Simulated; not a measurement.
**BiN (built on the sites of a database entry of SbAs): the cell at rest**

Wanted: the relaxed cell of BiN (built on the sites of a database entry of SbAs).

Calculated with an electronic-structure code; DFT RPBE, scalar-relativistic, plane waves, PAW.

The structure was built from a prototype and need not be the compound's stable phase.

## Step 1: Set-up

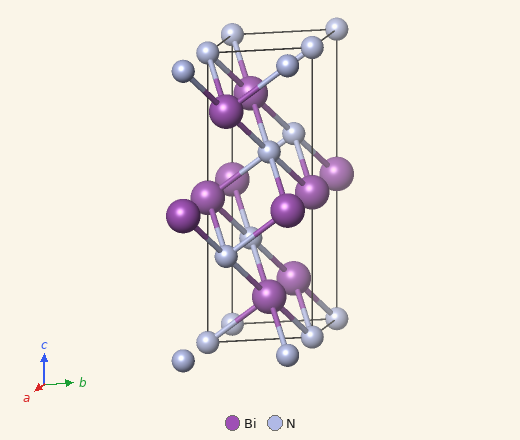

The starting structure, seen slightly off an axis (bismuth purple, nitrogen light blue). 2×1×1 cells are drawn. This picture shows the conventional cell, with its axes. Bonds to atoms that aren't drawn are left out. Some periodic images of atoms are drawn too.

Structure file:

```
Bi N
1.0
     1.91123    1.10345    3.43012
    -1.91123    1.10345    3.43012
     0.00000   -2.20689    3.43012
Bi N
1 1
Direct
  0.50000 0.50000 0.50000
  0.00000 0.00000 0.00000
```

## Step 2: Probe on a coarse mesh

A quick single point on a coarse mesh tells whether the cell has a gap and how far it is from rest, which sets the k mesh and smearing that follow.

input.yaml reads:

```yaml
crystal:
  lattice:
    - [1.91123, 1.10345, 3.43012]
    - [-1.91123, 1.10345, 3.43012]
    - [0.0, -2.20689, 3.43012]
  atoms:
    - { symbol: Bi, position: [0.5, 0.5, 0.5] }
    - { symbol: "N", position: [0.0, 0.0, 0.0] }
kpoints:
  mp_grid: { grid: [6, 6, 6] }
hamiltonian:
  xc: rpbe
scf:
  occupations: { method: gaussian, width: 0.1 }
output:
  forces: true
  stress: true
  eigenvalues: true
```

On the command line:

```bash
dft run input.yaml --threads 4 --pin off --max-ram 7168MiB --backend cpu --events-out ev --progress --plain --runs-dir out
```

Numbers of over 12 decimals in the logs are rounded to 6 here.

The log of the run:

```text
Engine: dft, aarch64-unknown-linux-gnu
Pseudopotentials: kind: paw
Pseudopotential: Bi, paw, valence charge 15, recommended cutoff 420 eV (normal), Bi.paw
Pseudopotential: N, paw, valence charge 5, recommended cutoff 420 eV (normal), N.paw
Functional definition: RPBE
  parameter kappa = 0.804
  parameter beta = 0.066725
  exchange = rpbe_x(kappa = kappa, mu = beta*pi^2/3)
[...]
--- Band table (eV; the first three rows and the last of 32) ---
  k-point 0: bands = [... 6 lower, 0.5938, 7.1498, 7.9207, 7.9207, 13.5604, 13.6404, 13.6404, 17.0943]
  k-point 1: bands = [... 6 lower, 0.2141, 7.3199, 7.9349, 7.9575, 11.7603, 12.7875, 12.8345, 16.8929]
  k-point 2: bands = [... 6 lower, -0.7474, 7.6511, 7.9789, 8.0816, 9.6767, 11.4770, 11.5690, 16.7895]
  k-point 31: bands = [... 6 lower, -2.0218, 8.3087, 8.3087, 8.6998, 9.3385, 11.6550, 11.6550, 17.4275]
[key lines of the parts left out:]
SCF converged after 6 iterations
Free energy (F): -12795.457616 eV
Fermi energy:    8.874106 eV
P = ⅓ Tr σ = -15.2945 GPa (-152.945 kbar)
```

Wall time 0.56 s (4 threads of Arm Neoverse V1, shared host); peak memory 0.3 GiB.

Numbers from this step:

| Property | Result |
| --- | --- |
| pressure | -15.29 GPa |
| volume per atom | 21.70 Å³ |
| gap on the k-mesh | 0.2989 eV |
| direct gap on mesh | 0.6387 eV |

The coarse mesh shows a gap of 0.30 eV and a pressure of -15.3 GPa.

## Step 3: Rough relaxation

The start is far from rest, so a relaxation with loose tolerances brings it close first.

input.yaml, as its differences from that of step 2:

```diff
@@ -18 +18,6 @@
   eigenvalues: true
+relax:
+  adjacent_minimum: "off"
+  f_tol: 0.05
+  max_steps: 80
+  cell: { stress_tol: 0.5 }
```

The log of the run:

```text
[...]
Crystal: 2 atoms, lattice volume = 43.404 Å³
Basis set: ecut = 420 eV, 857 PW (Γ), exchange–correlation on 60×60×60 points (8 copies of the dense FFT grid, shifted against one another)
Bands: 14, of which v1, the nominal top of the filled ones, is band 10 counted from 1 (9 counted from 0)
Symmetry: 12 space group operations
[...]
k-points: 32 of 216
[...]
--- Relaxed structure (5 steps of the walk, 5 accepted, 1 SCFs on fresh bases) ---
  F+E_penalty+E_count = -12796.05945086 eV   max|allowed force component| = 1.893e-29 eV/Å   (the final SCF, on the basis selected at the relaxed cell)
  cell:  # Å, volume = 34.7174 Å³
    - [1.829507, 1.056268, 2.994250]
    - [-1.829507, 1.056268, 2.994250]
    - [0, -2.112531, 2.994251]
  atoms:
    - { symbol: Bi, position: [0.5, 0.5, 0.5] }
    - { symbol: N, position: [0, 0, 0] }
[key lines of the parts left out:]
SCF converged after 6 iterations
Free energy (F): -12796.059451 eV
Fermi energy:    12.692561 eV
P = ⅓ Tr σ = 0.0399 GPa (0.399 kbar)
```

Run time: 2.9 s. Hardware: 4 threads; peak memory 0.32 GiB.

Step by step:

```
step  energy less that of the first step (eV)  largest force component (eV/Å)  pressure (GPa)  volume (Å³)
   1                                   0.0000                          0.0000          -15.29        43.40
   2                                  -0.3916                          0.0000          -10.49        39.19
   3                                  -0.5820                          0.0000           -3.29        35.87
   4                                  -0.6013                          0.0000            0.31        34.70
   5                                  -0.6067                          0.0000            0.28        34.72
  6*                                  -0.6018                          0.0000            0.04        34.72
```

Relaxation steps marked * repeat the geometry before them on a plane-wave basis chosen anew for their cell, so energy and pressure can jump there.

Forces are held to the 12 operations that the run works with; a distortion that breaks them can't arise in this run.

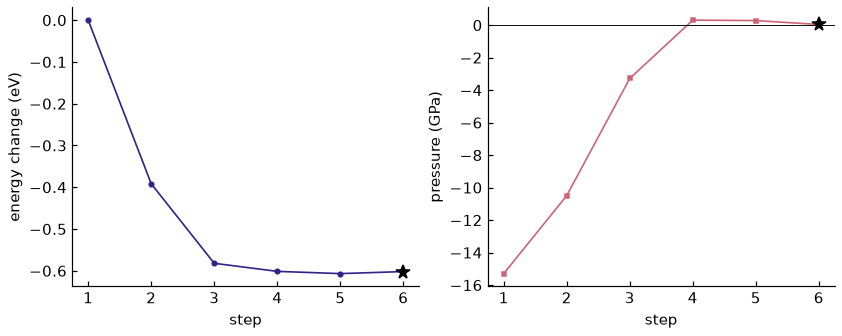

Energy and pressure along the relaxation. Stars mark steps on a basis chosen anew.

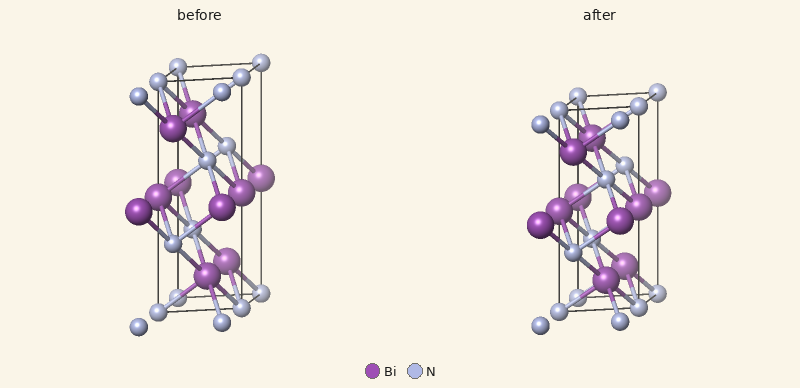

Before and after, at one scale. Bonds to atoms that aren't drawn are left out.

| cell as run | before | after | change |
| --- | --- | --- | --- |
| a (Å) | 4.079 | 3.664 | -10.2 % |
| b (Å) | 4.079 | 3.664 | -10.2 % |
| c (Å) | 4.079 | 3.664 | -10.2 % |
| α (°) | 55.88 | 59.90 | +7.2 % |
| β (°) | 55.88 | 59.90 | +7.2 % |
| γ (°) | 55.88 | 59.90 | +7.2 % |
| volume (Å³/atom) | 21.70 | 17.36 | -20.0 % |

The relaxed structure:

```
Bi N
1.0
     1.82951    1.05627    2.99425
    -1.82951    1.05627    2.99425
     0.00000   -2.11253    2.99425
Bi N
1 1
Direct
  0.50000 0.50000 0.50000
  0.00000 0.00000 0.00000
```

This step gave:

| Quantity | Value |
| --- | --- |
| pressure | 0.03989 GPa |
| gap on the k-mesh | 1.024 eV |
| volume per atom | 17.36 Å³ |
| direct gap on mesh | 1.057 eV |

In this step the volume went from 21.70 to 17.36 Å³/atom.

## Step 4: Bringing the structure to rest, k-mesh 9×9×9

The cell and atoms are relaxed, since residual forces and stress would shift the frequencies.

input.yaml reads:

```yaml
crystal:
  lattice:
    - [1.8295065757, 1.0562675688, 2.994249634]
    - [-1.8295065757, 1.0562675688, 2.994249634]
    - [0.0, -2.112530773, 2.9942511737]
  atoms:
    - { symbol: Bi, position: [0.5, 0.5, 0.5] }
    - { symbol: "N", position: [0.0, 0.0, 0.0] }
kpoints:
  mp_grid: { grid: [9, 9, 9] }
hamiltonian:
  xc: rpbe
scf:
  occupations: { method: gaussian, width: 0.02 }
output:
  forces: true
  stress: true
  eigenvalues: true
relax:
  adjacent_minimum: "off"
  f_tol: 0.005
  max_steps: 80
  cell: { stress_tol: 0.05 }
```

The log of the run:

```text
[...]
Crystal: 2 atoms, lattice volume = 34.717 Å³
Basis set: ecut = 420 eV, 659 PW (Γ), exchange–correlation on 50×50×50 points (8 copies of the dense FFT grid, shifted against one another)
Bands: 14, of which v1, the nominal top of the filled ones, is band 10 counted from 1 (9 counted from 0)
[... 1 set-up line as in the run before ...]
[...]
k-points: 85 of 729
[...]
SCF iter   1: F=—  HF=-12796.017130 eV  |F-HF|=—  |Δ(HF+E_count)|=         —  Δρ=3.92e-3  dr2=3.59e-3  ethr=1.77e-3  ⟨swp⟩=6.0  Hψ=6187  notcnv=0
[...]
SCF iter   6: F=-12796.015158 eV  HF=-12796.015158 eV  |F-HF|=1.36e-10  |Δ(HF+E_count)|=   1.42e-8  Δρ=7.11e-7  dr2=8.92e-11  ethr=4.47e-11  ⟨swp⟩=2.9  Hψ=4561  notcnv=0
SCF 1 converged in 6 iterations: F = -12796.015158 eV  dr2 = 8.92e-11
[...]
relax step   1: F+E_penalty+E_count = -12796.01515832 eV  Δ(F+E_penalty+E_count) = +0.000e0 eV  max|allowed force component| = 1.357e-28 eV/Å  Δτ_max = 0.0000 Å  P = +0.331 GPa  Ω = 34.717 Å³  (6 SCF iters, dr2 threshold 1.00e-7 eV, accepted)
Crystal: 2 atoms, lattice volume = 34.977 Å³
Basis set: ecut = 420 eV, 701 PW (Γ), exchange–correlation on 50×50×50 points (8 copies of the dense FFT grid, shifted against one another)
[...]
SCF iter   6: F=-12796.014559 eV  HF=-12796.014559 eV  |F-HF|=1.06e-10  |Δ(HF+E_count)|=   4.49e-9  Δρ=6.01e-7  dr2=5.72e-11  ethr=3.29e-11  ⟨swp⟩=2.0  Hψ=3734  notcnv=0
SCF 2 converged in 6 iterations: F = -12796.014559 eV  dr2 = 5.72e-11
relax step   2: F+E_penalty+E_count = -12796.01455896 eV  Δ(F+E_penalty+E_count) = +5.994e-4 eV  max|allowed force component| = 3.392e-29 eV/Å  Δτ_max = 0.0000 Å  P = -0.545 GPa  Ω = 34.977 Å³  energy of the carried Pulay correction = -4.058e-4 eV  (6 SCF iters, dr2 threshold 2.00e-7 eV, rejected (line search))
Crystal: 2 atoms, lattice volume = 34.813 Å³
[...]
SCF iter   7: F=-12796.015150 eV  HF=-12796.015150 eV  |F-HF|=5.46e-12  |Δ(HF+E_count)|=  7.82e-11  Δρ=5.46e-8  dr2=5.61e-13  ethr=1.00e-12  ⟨swp⟩=6.8  Hψ=5426  notcnv=0
SCF 3 converged in 7 iterations: F = -12796.015150 eV  dr2 = 5.61e-13
relax step   3: F+E_penalty+E_count = -12796.01515003 eV  Δ(F+E_penalty+E_count) = +8.291e-6 eV  max|allowed force component| = 1.670e-29 eV/Å  Δτ_max = 0.0000 Å  P = +0.003 GPa  Ω = 34.813 Å³  energy of the carried Pulay correction = -1.504e-4 eV  (7 SCF iters, accepted)
[...]
SCF iter   6: F=-12796.015349 eV  HF=-12796.015349 eV  |F-HF|=7.28e-12  |Δ(HF+E_count)|=  1.82e-12  Δρ=1.49e-8  dr2=6.79e-14  ethr=1.00e-12  ⟨swp⟩=4.0  Hψ=4807  notcnv=0
SCF 4 converged in 6 iterations: F = -12796.015349 eV  dr2 = 6.79e-14
relax step   4: F+E_penalty+E_count = -12796.01534931 eV  Δ(F+E_penalty+E_count) = -1.993e-4 eV  max|allowed force component| = 8.415e-30 eV/Å  Δτ_max = 0.0000 Å  P = +0.011 GPa  Ω = 34.813 Å³  stress off target by 1.61e-2 GPa  SCF on the basis re-selected at this cell (its energy is not comparable with the rows above)  (6 SCF iters)
basis re-selected at this cell: Δ(F+E_penalty+E_count) = -1.993e-4 eV, ΔP = +0.008 GPa vs the last step (what re-selecting the basis moved, of the pressure what is left beyond the Pulay correction that the steps carried, after the strain that the cell walked since its last selection, with what the two solves' SCF thresholds leave and, on support functions, any second-order correction that the steps lacked; it is no m [...]
SCF converged after 6 iterations
Free energy (F): -12796.015349 eV
[...]
Internal energy: -12796.015349 eV  (E = F + TS)
E sigma→0 (E₀):  -12796.015349 eV
Fermi energy:    12.704987 eV
[...]
--- Stress (GPa, compression-positive) ---
        0.008717       0.000000       0.000000
        0.000000       0.008717       0.000000
        0.000000       0.000000       0.016093
  P = ⅓ Tr σ = 0.0112 GPa (0.112 kbar)
--- Band table (eV; the first three rows and the last of 85) ---
  k-point 0: bands = [... 6 lower, 5.1326, 10.5449, 10.5449, 10.5455, 18.6550, 18.6550, 18.6550, 21.6868]
  k-point 1: bands = [... 6 lower, 4.7482, 10.5909, 10.5914, 10.7629, 17.3179, 18.0675, 18.0676, 20.7524]
  k-point 2: bands = [... 6 lower, 3.7782, 10.7241, 10.7245, 11.2108, 15.3531, 16.9070, 16.9071, 20.5297]
  k-point 84: bands = [... 6 lower, 1.4190, 9.7612, 10.8576, 12.1257, 12.9514, 15.4172, 16.0454, 22.0225]
--- Relaxed structure (3 steps of the walk, 2 accepted, 1 SCFs on fresh bases) ---
[...]
cell:  # Å, volume = 34.8134 Å³
    - [1.832592, 1.058049, 2.992428]
    - [-1.832592, 1.058049, 2.992428]
    - [0, -2.116094, 2.992430]
  atoms:
    - { symbol: Bi, position: [0.5, 0.5, 0.5] }
    - { symbol: N, position: [0, 0, 0] }
```

Run time: 3.5 s. Hardware: 4 threads; peak memory 0.36 GiB.

The steps of the relaxation:

```
step  energy less that of the first step (eV)  largest force component (eV/Å)  pressure (GPa)  volume (Å³)
   1                                   0.0000                          0.0000            0.33        34.72
   2                                   0.0006                          0.0000           -0.54        34.98
   3                                   0.0000                          0.0000            0.00        34.81
  4*                                  -0.0002                          0.0000            0.01        34.81
```

Relaxation steps marked * repeat the geometry before them on a plane-wave basis chosen anew for their cell, so energy and pressure can jump there. Relaxation step 2 was tried and not accepted.

The run keeps the 12 symmetry operations that it works with, so distortions that break them were not tested.

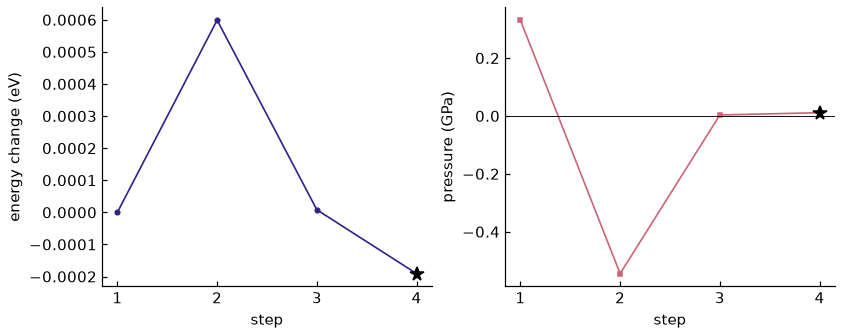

Energy and pressure along the relaxation. Stars mark steps on a basis chosen anew.

```csv
cell as run,before,after,change
a (Å),3.664,3.665,+0.0 %
b (Å),3.664,3.665,+0.0 %
c (Å),3.664,3.665,+0.0 %
α (°),59.90,60.00,+0.2 %
β (°),59.90,60.00,+0.2 %
γ (°),59.90,60.00,+0.2 %
volume (Å³/atom),17.36,17.41,+0.3 %
```

Final coordinates:

```xyz
2
Lattice="1.8326 1.0580 2.9924 -1.8326 1.0580 2.9924 0.0000 -2.1161 2.9924" Properties=species:S:1:pos:R:3 pbc="T T T"
Bi    0.0000    0.0000    4.4886
N     0.0000    0.0000    0.0000
```

This step gave:

```
pressure           : 0.01118 GPa
gap on the k-mesh  : 0.3825 eV
volume per atom    : 17.41 Å³
direct gap on mesh : 0.3828 eV
```

In this step the volume went from 17.36 to 17.41 Å³/atom.

## Step 5: Bringing the structure to rest, k-mesh 10×10×10

The relaxation is repeated from its end, on the mesh and smearing that suit the cell and gap now reached.

input.yaml, the sections that differ from step 4:

```yaml
crystal:
  lattice:
    - [1.8325923561, 1.0580491441, 2.99242814]
    - [-1.8325923561, 1.0580491441, 2.99242814]
    - [0.0, -2.1160939262, 2.9924296823]
  atoms:
    - { symbol: Bi, position: [0.5, 0.5, 0.5] }
    - { symbol: "N", position: [0.0, 0.0, 0.0] }
kpoints:
  mp_grid: { grid: [10, 10, 10] }
# hamiltonian, scf, output, relax: as in step 4
```

The log of the run:

```text
[...]
Crystal: 2 atoms, lattice volume = 34.813 Å³
Basis set: ecut = 420 eV, 701 PW (Γ), exchange–correlation on 50×50×50 points (8 copies of the dense FFT grid, shifted against one another)
Bands: 14, of which v1, the nominal top of the filled ones, is band 10 counted from 1 (9 counted from 0)
[... 1 set-up line as in the run before ...]
[...]
k-points: 116 of 1000
[...]
k-point 115: bands = [... 6 lower, 1.2596, 11.0903, 11.0903, 11.7248, 13.1762, 15.0889, 15.0889, 21.5747]
--- Relaxed structure (1 steps of the walk, 1 accepted, 1 SCFs on fresh bases) ---
[...]
cell:  # Å, volume = 34.8134 Å³
    - [1.832592, 1.058049, 2.992428]
    - [-1.832592, 1.058049, 2.992428]
    - [0.0, -2.116094, 2.992430]
  atoms:
    - { symbol: Bi, position: [0.5, 0.5, 0.5] }
    - { symbol: N, position: [0.0, 0.0, 0.0] }
[key lines of the parts left out:]
SCF converged after 8 iterations
Free energy (F): -12796.013776 eV
Fermi energy:    12.574452 eV
P = ⅓ Tr σ = 0.0351 GPa (0.351 kbar)
```

It took 2.5 s on 4 threads; peak memory 0.37 GiB; 8.7 s of CPU time.

Little changed from the start: no atom moved by 0.005 Å and no cell edge by 0.1 %.

This step gave:

```yaml
pressure: 0.03509 GPa
gap_on_the_k_mesh: 0.1585 eV
direct_gap_on_mesh: 0.1589 eV
```

In this step the volume went from 17.41 to 17.41 Å³/atom.

## Step 6: Relaxing to small forces for the phonons

Phonons need a cell at rest on their own settings, so the relaxation is repeated with tight tolerances on forces and stress on the k mesh and occupations of the first response run.

input.yaml, the sections that differ from step 5:

```yaml
kpoints:
  mp_grid: { grid: [12, 12, 12] }
output:
  forces: true
  stress: true
  eigenvalues: true
  write_density: true
  write_potential: true
  elf: true
  volumetric_format: npy
relax:
  adjacent_minimum: "off"
  f_tol: 0.001
  max_steps: 60
  cell: { stress_tol: 0.01 }
# crystal, hamiltonian, scf: as in step 5
```

The log of the run:

```text
[...]
Crystal: 2 atoms, lattice volume = 34.813 Å³
Basis set: ecut = 420 eV, 701 PW (Γ), exchange–correlation on 50×50×50 points (8 copies of the dense FFT grid, shifted against one another)
Bands: 14, of which v1, the nominal top of the filled ones, is band 10 counted from 1 (9 counted from 0)
[... 1 set-up line as in the run before ...]
[...]
k-points: 189 of 1728
[...]
k-point 188: bands = [... 6 lower, 1.2705, 11.1120, 11.1120, 11.7428, 13.2026, 15.1077, 15.1077, 21.5968]
--- Relaxed structure (3 steps of the walk, 2 accepted, 1 SCFs on fresh bases) ---
[...]
cell:  # Å, volume = 34.7768 Å³
    - [1.831908, 1.057654, 2.991522]
    - [-1.831908, 1.057654, 2.991522]
    - [0, -2.115303, 2.991524]
  atoms:
    - { symbol: Bi, position: [0.500000, 0.500000, 0.5] }
    - { symbol: N, position: [0, 0, 0] }
[key lines of the parts left out:]
SCF converged after 9 iterations
Free energy (F): -12796.014508 eV
Fermi energy:    12.609472 eV
P = ⅓ Tr σ = -0.0030 GPa (-0.030 kbar)
```

The job ended after 7.2 s (4 threads; peak memory 0.41 GiB; 27 s of CPU time).

Little changed from the start: no atom moved by 0.005 Å and no cell edge by 0.1 %.

This step gave:

```yaml
pressure: -0.002973 GPa
gap_on_the_k_mesh: 0.1597 eV
volume_per_atom: 17.39 Å³
direct_gap_on_mesh: 0.2226 eV
```

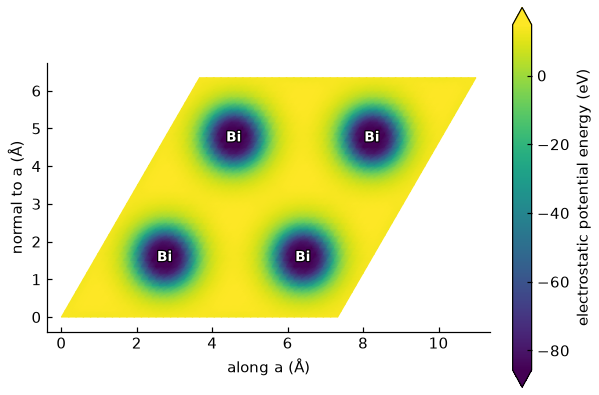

Electrostatic potential energy in the ac plane of the cell as run, not the conventional one, at fractional y = 0.500, with atoms of Bi within 0.2 Å of it. With pseudopotentials it is smooth inside the atoms' cores, unlike the true potential.

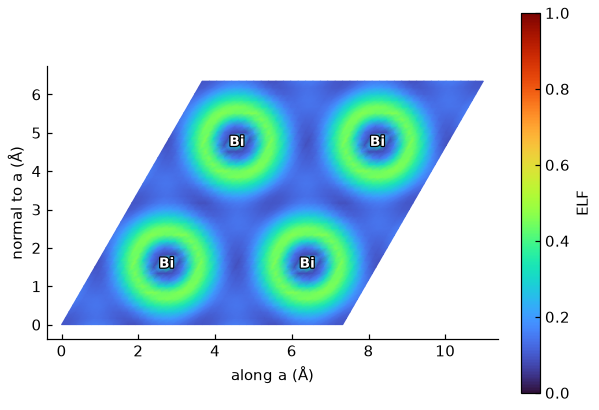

ELF in the ac plane of the cell as run, not the conventional one, at fractional y = 0.500, with atoms of Bi within 0.2 Å of it. It is the smooth field of the valence electrons, not physical close to the nuclei.

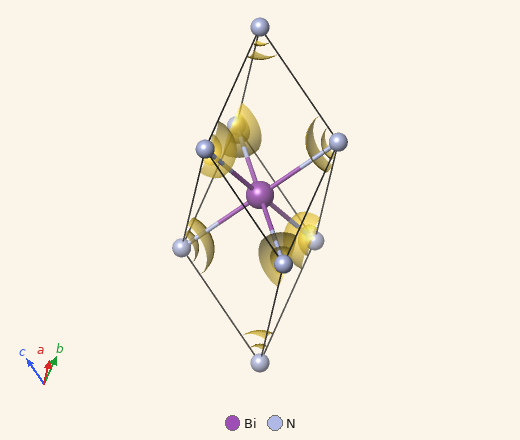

Surface of ELF = 0.74. Drawn on the cell as run, not the conventional one. Bonds to atoms that aren't drawn are left out.

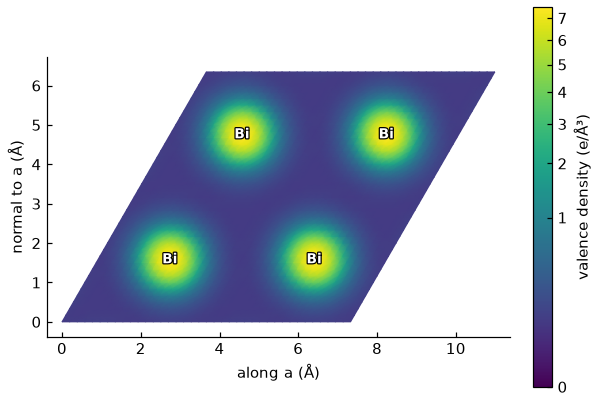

Valence density in the ac plane of the cell as run, not the conventional one, at fractional y = 0.500, with atoms of Bi within 0.2 Å of it. It is the smooth field of the valence electrons, not physical close to the nuclei. The colour scale is stretched toward low values.

The forces vanish by symmetry and the pressure is -0.003 GPa, within the tolerances set. The cell now holds 17.39 Å³/atom. Within 0.01 Å the structure now has space group Fm-3m, not the R-3m of the start.

## Step 7: What came out

```yaml
space_group_after_relaxation_within_0p01_a: Fm-3m
lattice_constant_a: 5.181 Å
lattice_constant_b: 5.181 Å
lattice_constant_c: 5.181 Å
volume_per_atom: 17.4 Å³
gap_on_the_k_mesh: 0.160 eV
```

In words: The forces vanish by symmetry and the pressure is -0.003 GPa, within the tolerances set. The cell now holds 17.39 Å³/atom. Within 0.01 Å the structure now has space group Fm-3m, not the R-3m of the start. The relaxation keeps the symmetry of its start, so it says nothing on stability against lower symmetry. The relaxed cell left the space group of the starting entry, even within 0.1 Å, so it may not be the phase that the entry, or a measurement on it, describes. Spin-orbit coupling is left out, which can matter for the heavy elements here. The starting cell was built on a prototype and not taken from a measurement, so the phase need not exist.

[Logs are printed without paths, hosts, clocks, repeated set-up lines and the standing remarks that a program may print on its own settings, such as how far it seeks lower states.]

[Hosts, paths, dates, database ids (printed as entryN), source tags and the programs' standing remarks are cut or masked in the printed files.]
